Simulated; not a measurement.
# Single-point calculation, with input and output: SiN2H4

SiN2H4, computed with B2PLYP/def2-SVP, RKS.

The geometry was optimised with PBE0/def2-SVP.

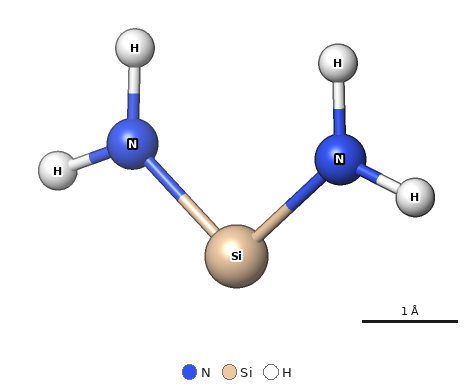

Figure 1. The input geometry (ball-and-stick view, seen at an oblique angle). Bond lengths as drawn: H–N 1.01 to 1.02 Å and N–Si 1.73 Å.

## Summary

| quantity | value |
| --- | --- |
| outcome | converged |
| total energy | −401.014574 hartree |
| SCF energy | −400.872945 hartree |
| basis functions | 66 |
| SCF solution under orbital rotations | stable |
| hardware | 1 thread of Arm Neoverse V1, 24 GiB of memory available, shared host |
| wall time | 2 s |
| peak memory | 0.11 GiB |

## Input file
```yaml
crystal:
  periodic: [false, false, false]
  atoms:
    - {symbol: N, position_ang: [-0.723276, 1.021195, -0.408843]}
    - {symbol: Si, position_ang: [0.564522, -0.087405, -0.724965]}
    - {symbol: "N", position_ang: [0.769391, -0.772863, 0.848400]}
    - {symbol: H, position_ang: [-1.092268, 1.600805, -1.153601]}
    - {symbol: H, position_ang: [-1.201540, 1.193646, 0.470982]}
    - {symbol: H, position_ang: [1.473887, -1.483508, 1.007827]}
    - {symbol: H, position_ang: [0.256084, -0.557870, 1.698600]}
basis:
  gaussian:
    orbitals: def2-SVP
hamiltonian:
  xc: {name: B2PLYP}
correlation:
  frozen_orbitals: {H: 0, "N": 1, Si: 5}
```

Command:
```bash
dft run job.yaml --threads 1 --pin off --max-ram 3480MiB --events-out events.jsonl --progress --plain --runs-dir runs
```

## The program's output
```
Functional definition: B2PLYP
  name "B2PLYP"
  parameter a = 0.53
  parameter c = 0.27
  exchange = (1 - a)*b88_x + a*exact_x
  correlation = (1 - c)*lyp_c + c*(mp2_os + mp2_ss)
663 factors; integrals over basis functions are off by at most 1.0e-3 eV
mean field evaluation 1: about -10901.7288 eV, gradient 5.7e1 eV
mean field evaluation 2: about -10901.7293 eV, gradient 5.7e1 eV
mean field evaluation 4: about -10908.2879 eV, gradient 2.6e0 eV
mean field evaluation 8: about -10908.3084 eV, gradient 1.7e-2 eV
mean field evaluation 16: about -10908.3084 eV, gradient 1.1e-6 eV
mean field -10908.30839589 eV, -400.8729396319 hartree, gradient 1.1e-6 eV, S^2 0.000000; 0 other end points of the search recorded, 0 dependent functions left out
7 core orbitals not correlated: weight in the atoms' cores, before any rotation towards them, 1.000 or more for the frozen orbitals, at most 0.000 for the correlated occupied ones
reference -10908.30853450 eV, -400.8729447258 hartree; 9, 9 occupied and 50, 50 virtual orbitals, 663 factors
second order -14.27378713 eV of doubles, -0.00000000 eV of singles
Total energy: -10912.16245703 eV, -401.0145737663 hartree
```
